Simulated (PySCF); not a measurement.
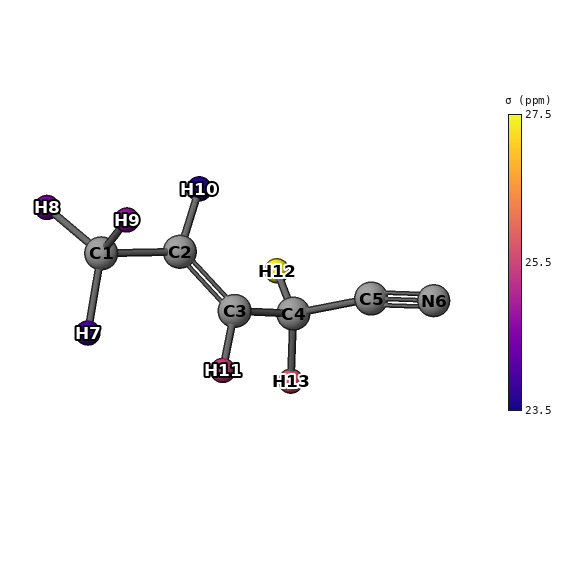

Atoms are coloured by their isotropic NMR shieldings (H only, the others grey). Geometry: a distorted geometry made from a computed GFN2-xTB structure, not a minimum. Level of theory: GIAO PBE0/pcSseg-1 NMR shielding, non-relativistic, gas phase (PySCF 2.14.0).

List the isotropic NMR shieldings of the H atoms.

| atom | σ (ppm) |
| --- | --- |
| H7 | 23.98 |
| H8 | 24.49 |
| H9 | 24.77 |
| H10 | 23.68 |
| H11 | 25.44 |
| H12 | 27.32 |
| H13 | 25.74 |

Cost: the PBE0/pcSseg-1 NMR shielding run behind this (13 atoms in its input) took 12 s of wall time on one thread (processor not recorded).
